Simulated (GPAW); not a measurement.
# Eigenchannels: B chain with CO on top of one atom

The transmission of a B chain with CO on top of one atom is taken apart here into eigenchannels, independent ways through the junction (PBE in GPAW, DZP basis). They are numbered by size at each energy, so that one number can stand for different waves at different energies. The atoms stand where they were built, without relaxation. Both spins are treated alike.

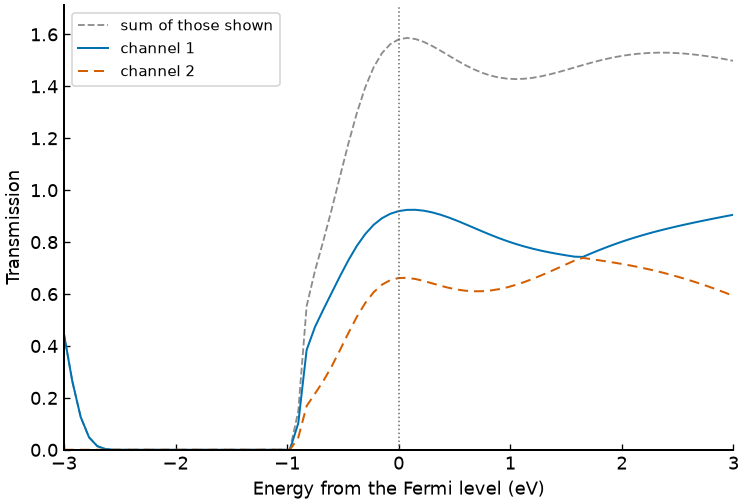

At the Fermi level channel 1, channel 2 and channel 3 pass 0.92, 0.66 and 0.00 of an electron wave for each spin. In this window channel 2 passes more than a tenth only from −0.82 eV on. The leads are straight, evenly spaced chains, which a free chain of such atoms needn't be.

Unless a measurement is named, the values are calculated.

Measured cost: 42 s on 2 threads of Arm Neoverse V2, shared host (GPAW, transmission, PBE, LCAO, B13CO, 15 atoms, k-mesh 1×1×4, basis dzp, transverse mesh 1×1).
